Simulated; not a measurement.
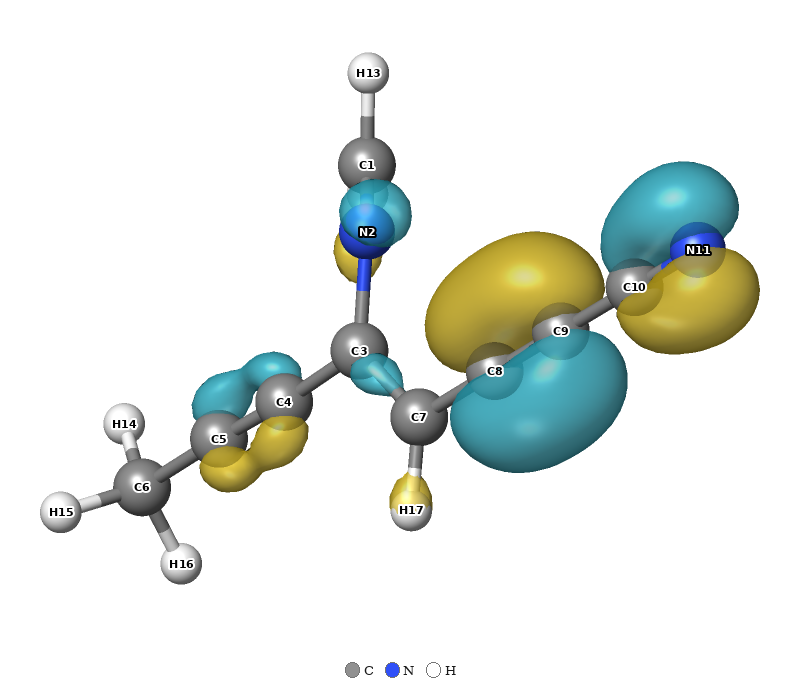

Figure 1: C₉H₆N₂ (SMILES C=N/C(C#CC)=C\C#CC#N). The HOMO−1 at ±0.15 Å⁻³ᐟ² (yellow and cyan are the two phases), seen at an oblique angle.

Geometry: GFN2-xTB.

Theory: unnamed code, isolated molecule in a Gaussian basis; Hartree-Fock.

```yaml
atoms:
  - { symbol: C, position_ang: [-0.2113, 2.2734, 0.0250] }
  - { symbol: N, position_ang: [-0.6928, 1.2001, -0.4128] }
  - { symbol: C, position_ang: [-0.1974, -0.0547, -0.1259] }
  - { symbol: C, position_ang: [1.2030, -0.2501, -0.0683] }
  - { symbol: C, position_ang: [2.4041, -0.3331, -0.0263] }
  - { symbol: C, position_ang: [3.8365, -0.4859, 0.0342] }
  - { symbol: C, position_ang: [-1.0535, -1.1028, 0.0257] }
  - { symbol: C, position_ang: [-2.4323, -0.9578, -0.0116] }
  - { symbol: C, position_ang: [-3.6429, -0.8413, -0.0466] }
  - { symbol: C, position_ang: [-4.9908, -0.7123, -0.0818] }
  - { symbol: N, position_ang: [-6.1373, -0.6028, -0.1062] }
  - { symbol: H, position_ang: [0.6091, 2.3406, 0.7450] }
  - { symbol: H, position_ang: [-0.6516, 3.1996, -0.3145] }
  - { symbol: H, position_ang: [4.3109, 0.4825, 0.1911] }
  - { symbol: H, position_ang: [4.2013, -0.9107, -0.9010] }
  - { symbol: H, position_ang: [4.1071, -1.1528, 0.8528] }
  - { symbol: H, position_ang: [-0.6623, -2.0919, 0.2212] }
```

### Where does this orbital lie, and at what energy?

By Hirshfeld shares it lies mainly on C8 (25 %), C9 (25 %), N11 (15 %) and C10 (10 %). Its energy is −10.67 eV.

Cost: the run behind this (17 atoms in its input) needed 1.2 s of wall time on 8 threads of Intel Xeon Platinum 8488C (Sapphire Rapids). Launch command: `dft run molecule.yaml --threads 8 --pin off --max-ram 17400MiB --events-out events.jsonl --progress --plain --runs-dir runs`. The host was shared with other jobs. The program was a development build.
